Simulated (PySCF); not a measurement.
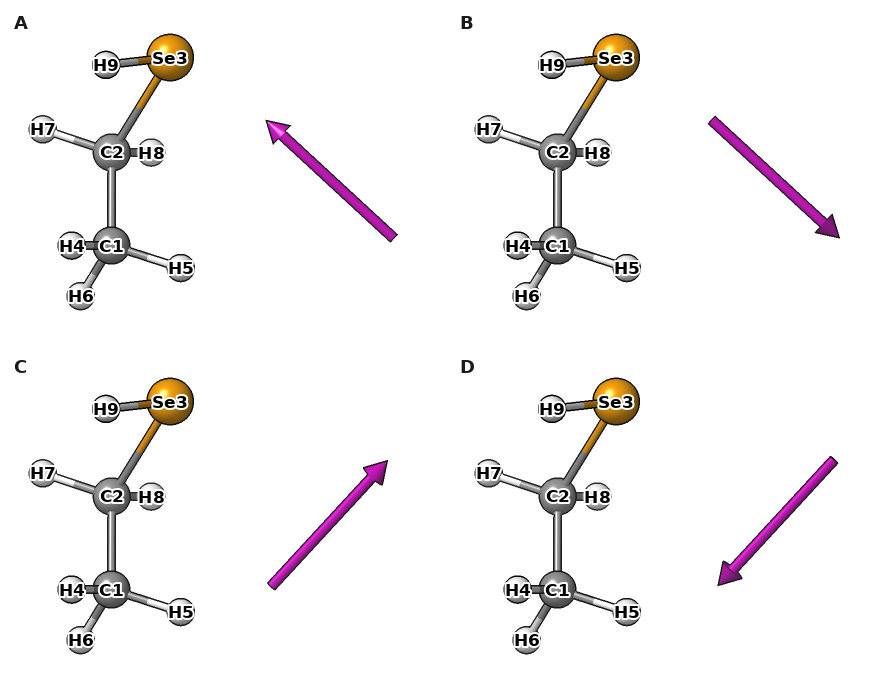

The same molecule four times, each with an arrow. The computed structure is the end point of a PBE0-D3(BJ)/def2-SVP optimisation. No frequency run is at hand to confirm it as a minimum. Method: PBE0/pcSseg-1 in dichloromethane (IEF-PCM) (PySCF 2.14.0).

Which arrow points along the dipole moment, from the negative to the positive end?

D. The dipole moment is 2.02 D; it points from the side of Se3 to the side of H6 (the outermost atoms at the two ends).

Timing: the PBE0/pcSseg-1 NMR shielding run behind this (9 atoms in its input) needed 8.3 s (wall time) on one thread (processor not recorded).
